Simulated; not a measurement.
## Geometry relaxation, with input and output: MoS$_{2}$ (part 1 of 2)

The run: geometry relaxation of MoS$_{2}$ (slab, 6 atoms in the cell). Method and program: DFT, PBE, dispersion d3bj, plane waves, PAW, PAW set soft_1, no spin polarisation.

The input holds or restrains some coordinates. Forces given for the steps count only the free coordinates.

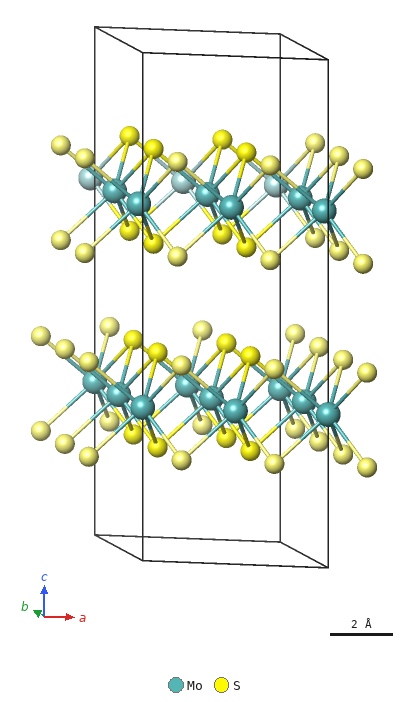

*The starting structure (ball-and-stick view of the 2 × 2 repeat of the cell, with the vacuum cut short, seen slightly off an axis; neighbours outside the cell are drawn fainter). An atom can appear more than once, as a periodic image.*

The input
```yaml
crystal:
  lattice:
    - [3.1540364383, 0.0, 0.0]
    - [-1.5770182191, 2.73147568, 0.0]
    - [0.0, 0.0, 23.7698264192]
  atoms:
    - { symbol: Mo, position: [0.0, 0.0, 0.2552552775] }
    - { symbol: S, position: [0.3333333333, 0.6666666667, 0.3211242655] }
    - { symbol: S, position: [0.3333333333, 0.6666666667, 0.1893156442] }
    - { symbol: Mo, position: [0.0, 0.1666666667, 0.5355039221] }
    - { symbol: S, position: [0.3333333333, 0.8333333333, 0.6014437833] }
    - { symbol: S, position: [0.3333333333, 0.8333333333, 0.469634196] }
basis:
  ecutwfc: "450 eV"
kpoints:
  mp_grid: { grid: [9, 9, 1] }
hamiltonian:
  xc: pbe
  pseudopotentials: { kind: paw, paw: { folder: soft_1 } }
  dispersion: d3bj
scf:
  occupations: { method: gaussian, width: 0.05 }
output:
  forces: true
  eigenvalues: true
relax:
  adjacent_minimum: "off"
  f_tol: 0.003
  max_steps: 20
  constraints: [{ site: 2 }, { sites: [0, 1, 3, 4, 5], fix: xy }]
efield:
  axis: 3
  dipole_correction: true
  ramp_width: 0.04
```

Hardware: 1 thread of Arm Neoverse V2, 24 GiB of memory available, shared host.

Launch command:
```bash
dft run input.yaml --threads 1 --pin off --max-ram 3072MiB --backend cpu --events-out ev --progress --plain --runs-dir out
```

The program's output
```
Engine: dft, aarch64-unknown-linux-gnu
Pseudopotentials: kind: paw
Pseudopotential: Mo, paw, valence charge 14, recommended cutoff 420 eV (normal), [file]
Pseudopotential: S, paw, valence charge 6, recommended cutoff 420 eV (normal), [file]
Functional definition: PBE
  parameter kappa = 0.804
  parameter beta = 0.06672455060314922
  exchange = pbe_x(kappa = kappa, mu = beta*pi^2/3)
  correlation = pbe_c(beta = beta)
Crystal: 6 atoms, lattice volume = 204.781 Å³
Basis set: ecut = 450 eV, 4535 PW (Γ), exchange–correlation on 48×48×360 points (8 copies of the dense FFT grid, shifted against one another)
Bands: 32, of which v1, the nominal top of the filled ones, is band 26 counted from 1 (25 counted from 0)
Symmetry: 1 space group operations
k-points: 41 of 81 (time reversal used)
Non-local potential: Mo, projectors of the file, l = 0: 3, l = 1: 2, l = 2: 2, l = 3: 1
Non-local potential: S, projectors of the file, l = 0: 2, l = 1: 2, l = 2: 1
PAW form: soft (Blöchl's): semilocal exchange-correlation on the pseudo side does not see the compensation charge
PAW one-centre angular grid: Mo, 590 points (default); XC on 64 Gauss nodes
PAW one-centre angular grid: S, 110 points (default); XC on 64 Gauss nodes
Initial density: superposition of atomic densities (neutral atoms: chi_scale 0, normalization atom)
Initial wavefunctions: pseudopotential atomic-orbital guess
Functional: x = pbe(κ = 0.804, μ = 0.2195149727645171), c = pbe(β = 0.06672455060314922)
SCF iter   1: F=—  HF=-13530.677847 eV  |F-HF|=—  |Δ(HF+E_count)|=         —  Δρ=6.38e-2  dr2=1.28e1  ethr=3.10e-3  p=0.000 e·Å  D=1.97e-7 V/Å  ΔV_dip=-0.00 eV  dr2_dipole=2.19e-8  V_vac-E_F(+/−)=5.17/5.17 eV  ⟨swp⟩=11.0  Hψ=8207  notcnv=0
efield: sawtooth ramp at fractional position 0.8754 (placed from the atoms, in the widest stretch of the axis that holds none; the zero of the levels goes with the place), width 0.0400; the density the first Hamiltonian is built on has a dipole p = 0.000 e·Å; the dipole correction subtracts the counter field D = 1.97e-7 V/Å, which shifts the + side's vacuum level by -0.00 eV against the − side's; the planar-averaged density in the ramp window peaks in size at 1.5e-6 e/Å³
preconditioner: auto → none  [insulator: Δε(μ)=1.559 eV  Ē_g=8.632 eV  σ=0.050 eV  W_gap=1.00  n_scr=16 (ndim 8)  ℏωp=15.6 eV  f_vac=0.444  D(μ)=0.00/eV (n_scr^D=0)  ε∞_Penn≈4.3]
SCF iter   2: F=—  HF=-13533.810164 eV  |F-HF|=—  |Δ(HF+E_count)|=    3.13e0  Δρ=9.10e-2  dr2=4.82e1  ethr=3.10e-3  p=-0.000 e·Å  D=-9.82e-5 V/Å  ΔV_dip=0.00 eV  dr2_dipole=1.90e-6  V_vac-E_F(+/−)=7.58/7.58 eV  ⟨swp⟩=4.7  Hψ=3941  notcnv=0  defer=78  recentre
preconditioner: auto → LDOS  [insulator: Δε(μ)=0.105 eV  Ē_g=7.142 eV  σ=0.050 eV  W_gap=0.86  n_scr=16 (ndim 8)  ℏωp=15.6 eV  f_vac=0.450  D(μ)=0.81/eV (n_scr^D=6)  ε∞_Penn≈5.8  β→1.0]
SCF iter   3: F=—  HF=-13528.519107 eV  |F-HF|=—  |Δ(HF+E_count)|=    5.29e0  Δρ=3.42e-2  dr2=4.12e0  ethr=3.10e-3  p=0.000 e·Å  D=2.21e-4 V/Å  ΔV_dip=-0.01 eV  dr2_dipole=1.91e-6  V_vac-E_F(+/−)=4.72/4.73 eV  ⟨swp⟩=4.5  Hψ=3758  notcnv=0  defer=65
SCF iter   4: F=—  HF=-13527.842955 eV  |F-HF|=—  |Δ(HF+E_count)|=   6.76e-1  Δρ=6.62e-3  dr2=5.53e-1  ethr=3.10e-3  p=-0.001 e·Å  D=-8.70e-4 V/Å  ΔV_dip=0.02 eV  dr2_dipole=3.00e-5  V_vac-E_F(+/−)=5.42/5.40 eV  ⟨swp⟩=3.8  Hψ=2850  notcnv=0  defer=74
SCF iter   5: F=—  HF=-13527.948019 eV  |F-HF|=—  |Δ(HF+E_count)|=   1.05e-1  Δρ=8.66e-3  dr2=1.74e0  ethr=1.06e-3  p=0.001 e·Å  D=9.73e-4 V/Å  ΔV_dip=-0.02 eV  dr2_dipole=8.68e-5  V_vac-E_F(+/−)=4.42/4.45 eV  ⟨swp⟩=4.7  Hψ=2632  notcnv=0  defer=81  recentre
SCF iter   6: F=—  HF=-13527.793689 eV  |F-HF|=—  |Δ(HF+E_count)|=   1.54e-1  Δρ=1.36e-3  dr2=6.04e-3  ethr=1.06e-3  p=-0.000 e·Å  D=-1.71e-4 V/Å  ΔV_dip=0.00 eV  dr2_dipole=3.39e-7  V_vac-E_F(+/−)=4.96/4.95 eV  ⟨swp⟩=3.6  Hψ=2340  notcnv=0  defer=72
SCF iter   7: F=—  HF=-13527.791875 eV  |F-HF|=—  |Δ(HF+E_count)|=   1.81e-3  Δρ=4.09e-4  dr2=5.02e-4  ethr=1.16e-5  p=0.000 e·Å  D=1.75e-4 V/Å  ΔV_dip=-0.00 eV  dr2_dipole=2.72e-6  V_vac-E_F(+/−)=4.94/4.94 eV  ⟨swp⟩=3.6  Hψ=2877  notcnv=0  defer=72
SCF iter   8: F=—  HF=-13527.792009 eV  |F-HF|=—  |Δ(HF+E_count)|=   1.34e-4  Δρ=3.95e-4  dr2=9.32e-4  ethr=9.66e-7  p=-0.001 e·Å  D=-7.41e-4 V/Å  ΔV_dip=0.02 eV  dr2_dipole=4.28e-5  V_vac-E_F(+/−)=4.94/4.93 eV  ⟨swp⟩=2.7  Hψ=2400  notcnv=0  defer=73
SCF iter   9: F=—  HF=-13527.791936 eV  |F-HF|=—  |Δ(HF+E_count)|=   7.32e-5  Δρ=1.29e-4  dr2=1.72e-4  ethr=9.66e-7  p=0.001 e·Å  D=1.08e-3 V/Å  ΔV_dip=-0.03 eV  dr2_dipole=8.64e-5  V_vac-E_F(+/−)=4.91/4.94 eV  ⟨swp⟩=2.2  Hψ=1833  notcnv=0  defer=73
SCF iter  10: F=—  HF=-13527.791819 eV  |F-HF|=—  |Δ(HF+E_count)|=   1.17e-4  Δρ=9.07e-5  dr2=6.12e-5  ethr=3.31e-7  p=-0.001 e·Å  D=-5.73e-4 V/Å  ΔV_dip=0.01 eV  dr2_dipole=2.59e-5  V_vac-E_F(+/−)=4.93/4.92 eV  ⟨swp⟩=2.2  Hψ=1742  notcnv=0  defer=73
SCF iter  11: F=—  HF=-13527.791815 eV  |F-HF|=—  |Δ(HF+E_count)|=   4.70e-6  Δρ=5.38e-5  dr2=5.71e-6  ethr=1.18e-7  p=-0.000 e·Å  D=-1.78e-4 V/Å  ΔV_dip=0.00 eV  dr2_dipole=2.03e-6  V_vac-E_F(+/−)=4.92/4.92 eV  ⟨swp⟩=2.2  Hψ=1635  notcnv=0  defer=72
SCF iter  12: F=—  HF=-13527.791817 eV  |F-HF|=—  |Δ(HF+E_count)|=   2.83e-6  Δρ=1.90e-5  dr2=1.22e-6  ethr=1.10e-8  p=-0.000 e·Å  D=-7.86e-5 V/Å  ΔV_dip=0.00 eV  dr2_dipole=4.80e-7  V_vac-E_F(+/−)=4.92/4.92 eV  ⟨swp⟩=2.1  Hψ=1949  notcnv=0  defer=72
SCF iter  13: F=-13527.791818 eV  HF=-13527.791818 eV  |F-HF|=8.45e-9  |Δ(HF+E_count)|=   5.65e-7  Δρ=3.21e-6  dr2=1.56e-8  ethr=4.33e-10  p=-0.000 e·Å  D=-4.42e-6 V/Å  ΔV_dip=0.00 eV  dr2_dipole=1.31e-9  V_vac-E_F(+/−)=4.92/4.92 eV  ⟨swp⟩=13.8  Hψ=7789  notcnv=0
SCF 1 converged in 13 iterations: F = -13527.791818 eV  dr2 = 1.56e-8
  greatest PAW one-centre occupation: 0.999 electrons in one spin orbital (limit 2), on the Mo atom at site 0 (counted from 0), in its partial waves of l = 0
relax step   1: F+E_penalty+E_count = -13527.79181807 eV  Δ(F+E_penalty+E_count) = +0.000e0 eV  max|allowed force component| = 2.301e-2 eV/Å  Δτ_max = 0.0000 Å  (13 SCF iters, dr2 threshold 2.25e-7 eV, accepted)
Initial density: handed on by an earlier stage of this run
Initial wavefunctions: those handed on with the density
iter 1 solved again at ethr=1.17e-4 eV; its pass at ethr=3.10e-3 eV (dr2=6.10e-2 eV) is discarded
SCF iter   1: F=—  HF=-13527.804347 eV  |F-HF|=—  |Δ(HF+E_count)|=         —  Δρ=6.51e-3  dr2=6.18e-2  ethr=1.17e-4  p=-0.000 e·Å  D=-3.93e-6 V/Å  ΔV_dip=0.00 eV  dr2_dipole=1.67e-3  V_vac-E_F(+/−)=4.90/4.90 eV  ⟨swp⟩=1.9  Hψ=5689  notcnv=0  defer=73
efield: sawtooth ramp at fractional position 0.8754 (handed on by an earlier solve), width 0.0400; the density the first Hamiltonian is built on has a dipole p = -0.000 e·Å; the dipole correction subtracts the counter field D = -3.93e-6 V/Å, which shifts the + side's vacuum level by +0.00 eV against the − side's; the planar-averaged density in the ramp window peaks in size at 1.4e-6 e/Å³
preconditioner: auto → none  [insulator: Δε(μ)=1.514 eV  Ē_g=7.771 eV  σ=0.050 eV  W_gap=1.00  n_scr=16 (ndim 8)  ℏωp=15.6 eV  f_vac=0.458  D(μ)=0.00/eV (n_scr^D=0)  ε∞_Penn≈5.0]
SCF iter   2: F=—  HF=-13527.814469 eV  |F-HF|=—  |Δ(HF+E_count)|=   1.01e-2  Δρ=3.55e-3  dr2=2.03e-1  ethr=1.17e-4  p=0.031 e·Å  D=2.72e-2 V/Å  ΔV_dip=-0.65 eV  dr2_dipole=4.52e-2  V_vac-E_F(+/−)=4.48/5.13 eV  ⟨swp⟩=4.5  Hψ=3259  notcnv=0  defer=75  recentre
SCF iter   3: F=—  HF=-13527.808475 eV  |F-HF|=—  |Δ(HF+E_count)|=   5.99e-3  Δρ=5.09e-3  dr2=1.44e-1  ethr=1.17e-4  p=-0.019 e·Å  D=-1.64e-2 V/Å  ΔV_dip=0.39 eV  dr2_dipole=2.73e-2  V_vac-E_F(+/−)=5.23/4.84 eV  ⟨swp⟩=4.3  Hψ=3275  notcnv=0  defer=64
SCF iter   4: F=—  HF=-13527.793221 eV  |F-HF|=—  |Δ(HF+E_count)|=   1.53e-2  Δρ=2.39e-3  dr2=5.15e-3  ethr=1.17e-4  p=0.003 e·Å  D=2.21e-3 V/Å  ΔV_dip=-0.05 eV  dr2_dipole=2.53e-5  V_vac-E_F(+/−)=4.86/4.91 eV  ⟨swp⟩=3.9  Hψ=2993  notcnv=0  defer=57
SCF iter   5: F=—  HF=-13527.793189 eV  |F-HF|=—  |Δ(HF+E_count)|=   3.18e-5  Δρ=8.39e-4  dr2=1.87e-3  ethr=9.91e-6  p=-0.002 e·Å  D=-1.68e-3 V/Å  ΔV_dip=0.04 eV  dr2_dipole=2.23e-4  V_vac-E_F(+/−)=4.92/4.88 eV  ⟨swp⟩=2.2  Hψ=2241  notcnv=0  defer=58
SCF iter   6: F=—  HF=-13527.793109 eV  |F-HF|=—  |Δ(HF+E_count)|=   7.98e-5  Δρ=3.57e-4  dr2=1.04e-3  ethr=3.60e-6  p=0.002 e·Å  D=1.44e-3 V/Å  ΔV_dip=-0.03 eV  dr2_dipole=2.18e-4  V_vac-E_F(+/−)=4.90/4.94 eV  ⟨swp⟩=2.1  Hψ=1786  notcnv=0  defer=60
SCF iter   7: F=—  HF=-13527.793016 eV  |F-HF|=—  |Δ(HF+E_count)|=   9.29e-5  Δρ=1.79e-4  dr2=4.49e-5  ethr=2.01e-6  p=-0.000 e·Å  D=-3.16e-4 V/Å  ΔV_dip=0.01 eV  dr2_dipole=1.03e-9  V_vac-E_F(+/−)=4.91/4.90 eV  ⟨swp⟩=2.0  Hψ=1583  notcnv=0  defer=60
SCF iter   8: F=—  HF=-13527.793016 eV  |F-HF|=—  |Δ(HF+E_count)|=   2.22e-7  Δρ=9.02e-5  dr2=9.02e-6  ethr=8.63e-8  p=-0.000 e·Å  D=-1.19e-4 V/Å  ΔV_dip=0.00 eV  dr2_dipole=1.61e-7  V_vac-E_F(+/−)=4.90/4.90 eV  ⟨swp⟩=2.0  Hψ=1990  notcnv=0  defer=60
SCF iter   9: F=—  HF=-13527.792909 eV  |F-HF|=—  |Δ(HF+E_count)|=   1.07e-4  Δρ=4.15e-5  dr2=9.81e-6  ethr=1.73e-8  p=-0.000 e·Å  D=-4.47e-5 V/Å  ΔV_dip=0.00 eV  dr2_dipole=3.69e-8  V_vac-E_F(+/−)=4.90/4.90 eV  ⟨swp⟩=2.0  Hψ=2019  notcnv=0  defer=61
SCF iter  10: F=—  HF=-13527.792908 eV  |F-HF|=—  |Δ(HF+E_count)|=   1.06e-6  Δρ=1.96e-5  dr2=1.43e-6  ethr=1.73e-8  p=-0.000 e·Å  D=-2.83e-6 V/Å  ΔV_dip=0.00 eV  dr2_dipole=2.63e-9  V_vac-E_F(+/−)=4.90/4.90 eV  ⟨swp⟩=2.0  Hψ=1739  notcnv=0  defer=61
SCF iter  11: F=—  HF=-13527.792907 eV  |F-HF|=—  |Δ(HF+E_count)|=   1.64e-7  Δρ=7.27e-6  dr2=9.93e-8  ethr=2.76e-9  p=-0.000 e·Å  D=-1.66e-5 V/Å  ΔV_dip=0.00 eV  dr2_dipole=5.59e-11  V_vac-E_F(+/−)=4.90/4.90 eV  ⟨swp⟩=2.3  Hψ=1976  notcnv=0  defer=61
SCF iter  12: F=-13527.792907 eV  HF=-13527.792907 eV  |F-HF|=8.76e-9  |Δ(HF+E_count)|=   2.13e-9  Δρ=2.30e-6  dr2=1.22e-8  ethr=6.36e-11  p=-0.000 e·Å  D=-2.21e-5 V/Å  ΔV_dip=0.00 eV  dr2_dipole=1.05e-9  V_vac-E_F(+/−)=4.90/4.90 eV  ⟨swp⟩=14.4  Hψ=6843  notcnv=0
SCF 2 converged in 12 iterations: F = -13527.792907 eV  dr2 = 1.22e-8
  greatest PAW one-centre occupation: 0.999 electrons in one spin orbital (limit 2), on the Mo atom at site 3 (counted from 0), in its partial waves of l = 0
relax step   2: F+E_penalty+E_count = -13527.79290735 eV  Δ(F+E_penalty+E_count) = -1.089e-3 eV  max|allowed force component| = 4.348e-2 eV/Å  Δτ_max = 0.0967 Å  (12 SCF iters, dr2 threshold 3.31e-8 eV, accepted)
```
